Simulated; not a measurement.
```xyz
11
charge 0, multiplicity 1
B    -1.2364    0.2014    0.5250
F    -1.6714   -1.0665    0.2362
F    -1.5910    1.1367   -0.4130
F    -1.4813    0.5911    1.8175
H     0.7177   -0.5296    1.1667
N     0.4176    0.1169    0.4420
C     0.9350   -0.2945   -0.8727
H     0.7736    1.0335    0.6995
H     2.0245   -0.3338   -0.8756
H     0.5858    0.4191   -1.6160
H     0.5260   -1.2745   -1.1095
```

What structure does this define?

The molecule is CH5BF3N. This geometry has Cs symmetry. Coordination: 1 B tetrahedral; 1 N tetrahedral; 1 C tetrahedral.

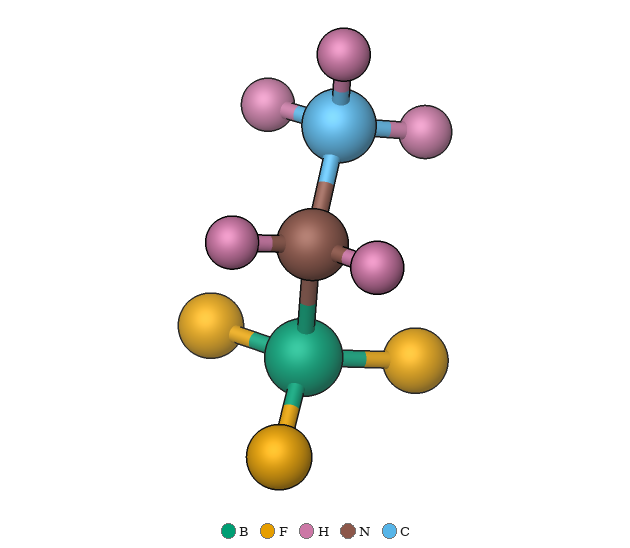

Figure made from data computed with an electronic-structure code.

Run time: the r2SCAN0-D4/def2-TZVPP run behind this (11 atoms in its input) took 2.1 s (wall time) on 8 threads of Arm Neoverse V2. The host was shared, and the program was a development build.
